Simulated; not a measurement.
## Geometry relaxation, with input and output: AlH₄O (part 1 of 2)

AlH₄O, multiplicity 2, computed with UKS revPBE-D4/6-31G*.

The input holds or restrains some coordinates. It belongs to a series of runs on one base structure; here: pulled along the bonds that form and break, towards end B.

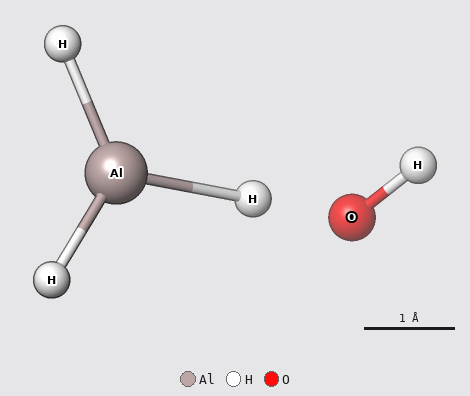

*The input geometry (ball-and-stick view, seen at an oblique angle). Sticks mark near contacts.*

## Input
```yaml
crystal:
  periodic: [false, false, false]
  atoms:
    - { symbol: Al, position_ang: [0.0, 0.0, 0.0] }
    - { symbol: H, position_ang: [0.0, 0.0, 1.81] }
    - { symbol: H, position_ang: [1.351, 0.0, -0.78] }
    - { symbol: H, position_ang: [-1.351, 0.0, -0.78] }
    - { symbol: O, position_ang: [0.0, 0.0, 3.12] }
    - { symbol: H, position_ang: [-0.5144, -0.8011, 3.4571] }
magnetization:
  spin_polarized: true
  initial_magnetization: 1
basis:
  gaussian: { orbitals: "6-31G*" }
hamiltonian:
  xc: revpbe
  dispersion: d4
relax:
  f_tol: 0.15
  max_steps: 25
  restrain:
    - { distance: [1, 4], at: 1.01, k: 30.0 }
    - { distance: [0, 1], at: 2.76, k: 30.0 }
output:
  orbitals: {}
```

Hardware: 1 thread of Arm Neoverse V1, 24 GiB of memory available, shared host.

Launch command:
```bash
dft run input.yaml --threads 1 --pin off --max-ram 2048MiB --backend cpu --events-out ev --progress --plain --runs-dir out
```

## Log
```
The last accepted step is kept in [file] (removed where the run ends without a failure and the disk answers)
Engine: dft, aarch64-unknown-linux-gnu
Functional definition: revPBE
  parameter kappa = 1.245
  parameter beta = 0.06672455060314922
  exchange = pbe_x(kappa = kappa, mu = beta*pi^2/3)
  correlation = pbe_c(beta = beta)
527 factors; their error is unknown
mean field evaluation 1: about -8697.7756 eV, gradient 3.7e1 eV
mean field evaluation 2: about -8586.6949 eV, gradient 1.2e2 eV
mean field evaluation 4: about -8702.9378 eV, gradient 6.9e0 eV
mean field evaluation 8: about -8703.3271 eV, gradient 2.1e-1 eV
mean field evaluation 16: about -8703.3118 eV, gradient 6.8e-5 eV
mean field -8703.31180036 eV, -319.8408093465 hartree, gradient 6.7e-5 eV, S^2 0.753294; 1 other end points of the search recorded, 0 dependent functions left out
the calculation of the forces begins
reference -8703.31185483 eV, -319.8408113482 hartree; 13, 12 occupied and 29, 30 virtual orbitals, 527 factors
relax step   1: F+E_penalty+E_count = -8703.45937034 eV  Δ(F+E_penalty+E_count) = +0.000e0 eV  max|allowed force component| = 2.024e0 eV/Å  E_restraint = 14.88750000 eV  max|allowed force component, restraints' pulls added| = 3.952e1 eV/Å  Δτ_max = 0.0000 Å  (39 SCF iters, accepted)
  distance H 1 - O 4 = 1.3100 Å
  distance Al 0 - H 1 = 1.8100 Å
these checks for a lower state are left out or cut short: starts, cluster_reference, orbital_swaps, neighbouring_geometries, increment
527 factors; their error is unknown
mean field -8703.69423426 eV, -319.8548635331 hartree, gradient 6.5e-5 eV, S^2 0.751644; 0 other end points of the search recorded, 0 dependent functions left out
[... from here on the field's lines of each further geometry are left out, up to the last ...]
relax step   2: F+E_penalty+E_count = -8703.85676132 eV  Δ(F+E_penalty+E_count) = -3.974e-1 eV  max|allowed force component| = 2.638e0 eV/Å  E_restraint = 5.43624757 eV  max|allowed force component, restraints' pulls added| = 2.360e1 eV/Å  Δτ_max = 0.1948 Å  (29 SCF iters, accepted)
relax step   3: F+E_penalty+E_count = -8703.91935846 eV  Δ(F+E_penalty+E_count) = -6.260e-2 eV  max|allowed force component| = 3.401e0 eV/Å  E_restraint = 1.10599400 eV  max|allowed force component, restraints' pulls added| = 5.817e0 eV/Å  Δτ_max = 0.1948 Å  (28 SCF iters, accepted)
relax step   4: F+E_penalty+E_count = -8704.20744216 eV  Δ(F+E_penalty+E_count) = -2.881e-1 eV  max|allowed force component| = 1.297e0 eV/Å  E_restraint = 0.01524110 eV  max|allowed force component, restraints' pulls added| = 1.677e0 eV/Å  Δτ_max = 0.1990 Å  (27 SCF iters, accepted)
relax step   5: F+E_penalty+E_count = -8704.34274393 eV  Δ(F+E_penalty+E_count) = -1.353e-1 eV  max|allowed force component| = 1.067e0 eV/Å  E_restraint = 0.00118116 eV  max|allowed force component, restraints' pulls added| = 1.080e0 eV/Å  Δτ_max = 0.1925 Å  (28 SCF iters, accepted)
relax step   6: F+E_penalty+E_count = -8704.36795808 eV  Δ(F+E_penalty+E_count) = -2.521e-2 eV  max|allowed force component| = 7.246e-1 eV/Å  E_restraint = 0.00101240 eV  max|allowed force component, restraints' pulls added| = 4.926e-1 eV/Å  Δτ_max = 0.2000 Å  (30 SCF iters, accepted)
relax step   7: F+E_penalty+E_count = -8704.39271690 eV  Δ(F+E_penalty+E_count) = -2.476e-2 eV  max|allowed force component| = 4.099e-1 eV/Å  E_restraint = 0.00351461 eV  max|allowed force component, restraints' pulls added| = 5.359e-2 eV/Å  Δτ_max = 0.1516 Å  (28 SCF iters, accepted)
relax step   8: F+E_penalty+E_count = -8704.30748623 eV  Δ(F+E_penalty+E_count) = +8.523e-2 eV  max|allowed force component| = 1.626e0 eV/Å  E_restraint = 0.05471657 eV  max|allowed force component, restraints' pulls added| = 2.633e0 eV/Å  Δτ_max = 0.1952 Å  (29 SCF iters, rejected (line search))
relax step   9: F+E_penalty+E_count = -8704.39868074 eV  Δ(F+E_penalty+E_count) = -5.964e-3 eV  max|allowed force component| = 7.625e-1 eV/Å  E_restraint = 0.00007236 eV  max|allowed force component, restraints' pulls added| = 7.208e-1 eV/Å  Δτ_max = 0.0953 Å  (28 SCF iters, accepted)
relax step  10: F+E_penalty+E_count = -8704.42494277 eV  Δ(F+E_penalty+E_count) = -2.626e-2 eV  max|allowed force component| = 6.184e-1 eV/Å  E_restraint = 0.00064281 eV  max|allowed force component, restraints' pulls added| = 5.040e-1 eV/Å  Δτ_max = 0.1000 Å  (27 SCF iters, accepted)
relax step  11: F+E_penalty+E_count = -8704.46963034 eV  Δ(F+E_penalty+E_count) = -4.469e-2 eV  max|allowed force component| = 8.847e-1 eV/Å  E_restraint = 0.00112744 eV  max|allowed force component, restraints' pulls added| = 9.757e-1 eV/Å  Δτ_max = 0.1447 Å  (27 SCF iters, accepted)
relax step  12: F+E_penalty+E_count = -8704.53196788 eV  Δ(F+E_penalty+E_count) = -6.234e-2 eV  max|allowed force component| = 1.551e0 eV/Å  E_restraint = 0.00853517 eV  max|allowed force component, restraints' pulls added| = 1.966e0 eV/Å  Δτ_max = 0.1960 Å  (30 SCF iters, accepted)
relax step  13: F+E_penalty+E_count = -8704.69331391 eV  Δ(F+E_penalty+E_count) = -1.613e-1 eV  max|allowed force component| = 1.428e0 eV/Å  E_restraint = 0.00461006 eV  max|allowed force component, restraints' pulls added| = 1.743e0 eV/Å  Δτ_max = 0.1949 Å  (27 SCF iters, accepted)
relax step  14: F+E_penalty+E_count = -8704.90063028 eV  Δ(F+E_penalty+E_count) = -2.073e-1 eV  max|allowed force component| = 1.119e0 eV/Å  E_restraint = 0.00063947 eV  max|allowed force component, restraints' pulls added| = 1.222e0 eV/Å  Δτ_max = 0.1951 Å  (27 SCF iters, accepted)
relax step  15: F+E_penalty+E_count = -8705.07451485 eV  Δ(F+E_penalty+E_count) = -1.739e-1 eV  max|allowed force component| = 1.154e0 eV/Å  E_restraint = 0.00261801 eV  max|allowed force component, restraints' pulls added| = 1.423e0 eV/Å  Δτ_max = 0.1953 Å  (27 SCF iters, accepted)
relax step  16: F+E_penalty+E_count = -8705.17514283 eV  Δ(F+E_penalty+E_count) = -1.006e-1 eV  max|allowed force component| = 8.724e-1 eV/Å  E_restraint = 0.00074100 eV  max|allowed force component, restraints' pulls added| = 9.096e-1 eV/Å  Δτ_max = 0.1950 Å  (29 SCF iters, accepted)
relax step  17: F+E_penalty+E_count = -8705.19499064 eV  Δ(F+E_penalty+E_count) = -1.985e-2 eV  max|allowed force component| = 5.759e-1 eV/Å  E_restraint = 0.00252406 eV  max|allowed force component, restraints' pulls added| = 3.344e-1 eV/Å  Δτ_max = 0.1998 Å  (27 SCF iters, accepted)
the calculation of the forces begins
reference -8705.02538523 eV, -319.9037824291 hartree; 13, 12 occupied and 29, 30 virtual orbitals, 527 factors
relax step  18: F+E_penalty+E_count = -8705.21330599 eV  Δ(F+E_penalty+E_count) = -1.832e-2 eV  max|allowed force component| = 4.522e-1 eV/Å  E_restraint = 0.00426531 eV  max|allowed force component, restraints' pulls added| = 8.869e-2 eV/Å  Δτ_max = 0.0653 Å  (24 SCF iters, accepted)
  distance H 1 - O 4 = 0.9943 Å
  distance Al 0 - H 1 = 2.7538 Å
```

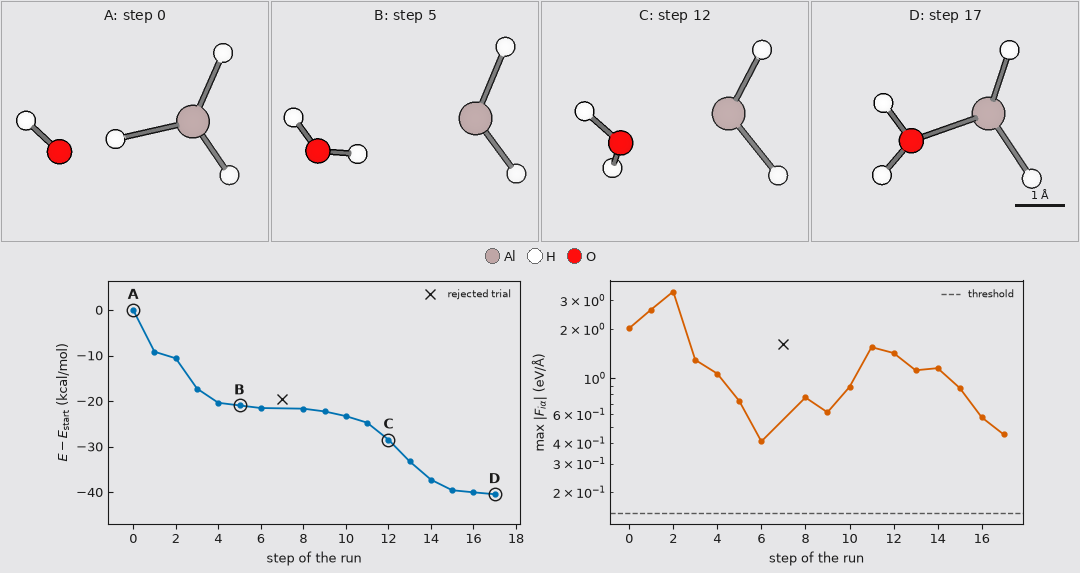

*Frames of the restrained relaxation (ball-and-stick view, seen at a tilt) above the curves, on which the letters mark them (the first geometry is step 0 here and step 1 in the log).*

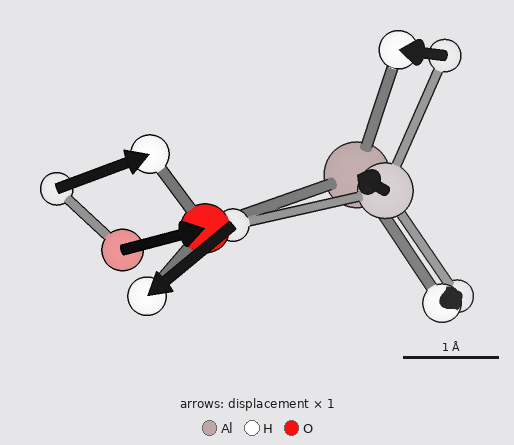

*Start (faint) and end (solid) with the displacements as black arrows, at true length (ball-and-stick view, seen at a tilt). The two geometries are laid on each other by the best rigid fit.*

After 17 geometry steps the energy has fallen by 40.4 kcal/mol. The largest force component goes from 2 to 0.45 eV/Å. The line search rejected the trial step at point 7 (counted from 0) and went back. H2 moves most after the best rigid fit: 1.18 Å. By element the largest moves are H 1.18 Å, O 0.97 Å, Al 0.54 Å. Distances before and after: Al1–O5 3.120 → 2.171 Å, Al1–H2 1.810 → 2.754 Å, H2–O5 1.310 → 0.994 Å, Al1–H4 1.560 → 1.636 Å. New bonds form: Al1–O5 (3.12 → 2.17 Å), H2–O5 (1.31 → 0.99 Å). (Atoms are counted from 1 in the order of the input.)

```
527 factors; their error is unknown
mean field -8705.02533125 eV, -319.9037804452 hartree, gradient 8.0e-5 eV, S^2 0.751098; 1 other end points of the search recorded, 0 dependent functions left out
the calculation of the forces begins
reference -8705.02538523 eV, -319.9037824291 hartree; 13, 12 occupied and 29, 30 virtual orbitals, 527 factors
Total energy: -8705.21335998 eV, -319.9106903738 hartree
Atom 0 at    -0.026716    -0.518218     0.045504 Å, force    -0.012918     0.073212     0.160018 eV/Å
Atom 1 at     0.704156    -0.365101     2.696103 Å, force    -0.394675     0.194729    -0.452205 eV/Å
Atom 2 at     1.239675     0.403581    -0.394634 Å, force    -0.010651    -0.018550     0.004669 eV/Å
Atom 3 at    -1.534008     0.055735    -0.230919 Å, force     0.076821    -0.037633     0.031690 eV/Å
Atom 4 at    -0.043527     0.002157     2.153168 Å, force     0.306289    -0.262353     0.314824 eV/Å
Atom 5 at    -0.853981    -0.379255     2.557877 Å, force     0.035135     0.050594    -0.058995 eV/Å
Dipole moment:     0.000698    -0.177023     0.952378 e Å
```

## Trajectory as extended XYZ (Å, eV, eV/Å), 18 frames, from step=1 to step=18
```
6
Properties=species:S:1:pos:R:3:forces:R:3 step=1 energy=-8703.45937
Al    0.0000    0.0000    0.0000    0.0021   0.0160   0.3777
H     0.0000    0.0000    1.8100   -0.2229  -0.3592   2.0243
H     1.3510    0.0000   -0.7800    0.6441  -0.0041  -0.3100
H    -1.3510    0.0000   -0.7800   -0.6559  -0.0151  -0.3152
O     0.0000    0.0000    3.1200   -0.1655  -0.2868  -0.8853
H    -0.5144   -0.8011    3.4571    0.3981   0.6492  -0.8916
6
Properties=species:S:1:pos:R:3:forces:R:3 step=2 energy=-8703.85676
Al    0.0000    0.0001   -0.1626    0.0107   0.0052   1.6548
H    -0.0024   -0.0039    2.0048   -0.2846  -0.4521   2.6384
H     1.3679    0.0000   -0.7922    1.3653   0.0022  -0.9088
H    -1.3680   -0.0002   -0.7922   -1.3771  -0.0048  -0.9133
O     0.0003    0.0001    3.1207   -0.1095  -0.1844  -1.5744
H    -0.5122   -0.7973    3.4487    0.3954   0.6337  -0.8967
```

Cost: the revPBE-D4/6-31G* relaxation behind this (6 atoms in its input) took 26 s of wall time on one thread of Arm Neoverse V1. The machine was shared, and the program was a development build.
